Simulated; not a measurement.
**Al₃F₄: a changed input and its effect**

System: Al₃F₄, charge −1.
Method of run A: RKS PBE0-D4/def2-TZVPD.

The geometry comes from this level: PBE0-D4/def2-SVPD. Text and figures count atoms from 1; the logs count them from 0 in places.

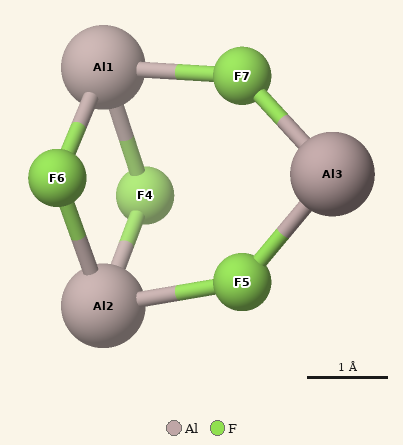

**Figure 1.** The structure (ball-and-stick view, seen at a tilt; atoms are numbered from 1 in the order of the input). Sticks mark near contacts. Bond lengths as drawn: Al–F 1.83 to 1.99 Å.

**The input, run A**
```yaml
crystal:
  periodic: [false, false, false]
  atoms:
    - {symbol: Al, position_ang: [0.838765, 1.621765, -0.070583]}
    - {symbol: Al, position_ang: [0.056607, -0.724907, 1.676518]}
    - {symbol: Al, position_ang: [-0.983529, -0.979450, -1.756130]}
    - {symbol: F, position_ang: [-0.568840, 1.004576, 1.094662]}
    - {symbol: F, position_ang: [-0.754825, -1.435544, 0.003893]}
    - {symbol: F, position_ang: [1.489976, -0.080733, 0.558556]}
    - {symbol: F, position_ang: [-0.078154, 0.594293, -1.506906]}
basis:
  gaussian: {orbitals: def2-TZVPD, initial_orbitals: start.molden}
total_charge: -1
hamiltonian: {xc: pbe0, dispersion: d4}
scf: {omitted_lower_state_checks: [starts]}
output: {orbitals: {seedname: orbitals}}
```

Command:
```bash
dft run in.yaml --threads 4 --pin off --events-out ev --progress --plain --max-ram 4787MiB
```

Hardware: 4 threads of Arm Neoverse N1, 23 GiB of memory available, shared host.

**Output (run A)**
```
Functional definition: PBE0
  parameter a = 0.25
  parameter kappa = 0.804
  parameter beta = 0.06672455060314922
  exchange = (1 - a)*pbe_x(kappa = kappa, mu = beta*pi^2/3) + a*exact_x
  correlation = pbe_c(beta = beta)
these checks for a lower state are left out or cut short: starts
1670 factors; their error is unknown
mean field evaluation 1: about -30648.5645 eV, gradient 2.5e2 eV
mean field evaluation 2: about -30654.0950 eV, gradient 5.0e0 eV
mean field evaluation 4: about -30654.2011 eV, gradient 1.2e-1 eV
mean field evaluation 8: about -30654.2012 eV, gradient 1.0e-5 eV
mean field -30654.20115007 eV, -1126.5211141011 hartree, gradient 1.0e-5 eV, S^2 0.000000; 0 other end points of the search recorded, 0 dependent functions left out
reference -30654.20118527 eV, -1126.5211153950 hartree; 38, 38 occupied and 251, 251 virtual orbitals, 1670 factors
Total energy: -30654.41770081 eV, -1126.5290721943 hartree
Checks for a lower state left out: starts
```

For run B the input was changed thus:
```diff
-hamiltonian: {xc: pbe0, dispersion: d4}
+hamiltonian: {xc: {name: r2SCANh}, dispersion: d4}
```

Predict how the results change.

The total energies belong to different models, so their difference says nothing on which is more stable or more accurate. The HOMO goes from −1.23 to −0.85 eV. The LUMO goes from 2.26 to 1.92 eV. On the same kind of shared host run B took about 1.7 times as long.

**Output (run B)**
```
Functional definition: r2SCANh
  parameter a = 0.1
  parameter k0 = 0.174
  parameter k1 = 0.065
  parameter a1 = 4.9479
  exchange = (1 - a)*r2scan_x(k0 = k0, k1 = k1, a1 = a1) + a*exact_x
  correlation = r2scan_c
these checks for a lower state are left out or cut short: starts
1580 factors; their error is unknown
mean field evaluation 1: about -30666.4483 eV, gradient 6.4e0 eV
mean field evaluation 2: about -30666.4843 eV, gradient 4.6e-2 eV
mean field evaluation 4: about -30666.5129 eV, gradient 4.5e-5 eV
mean field -30666.51291777 eV, -1126.9735632191 hartree, gradient 1.9e-5 eV, S^2 0.000000; 0 other end points of the search recorded, 0 dependent functions left out
reference -30666.51293244 eV, -1126.9735637582 hartree; 38, 38 occupied and 251, 251 virtual orbitals, 1580 factors
Total energy: -30666.57310150 eV, -1126.9757749301 hartree
Checks for a lower state left out: starts
```

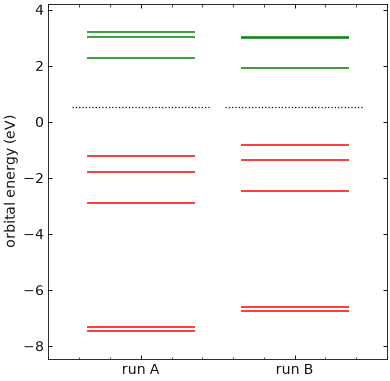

**Figure 2.** The five highest filled and three lowest empty orbital energies of the two runs; the dotted lines part filled from empty levels. The HOMO–LUMO gap is 3.49 eV in run A and 2.76 eV in run B.

**The two runs side by side**

| quantity | run A | run B |
| --- | --- | --- |
| outcome | converged | converged |
| total energy (hartree) | −1126.529072 | −1126.975775 |
| HOMO (eV) | −1.23 | −0.85 |
| LUMO (eV) | 2.26 | 1.92 |
| basis functions | 289 | 289 |
| wall time (shared host) | 11 s | 18 s |
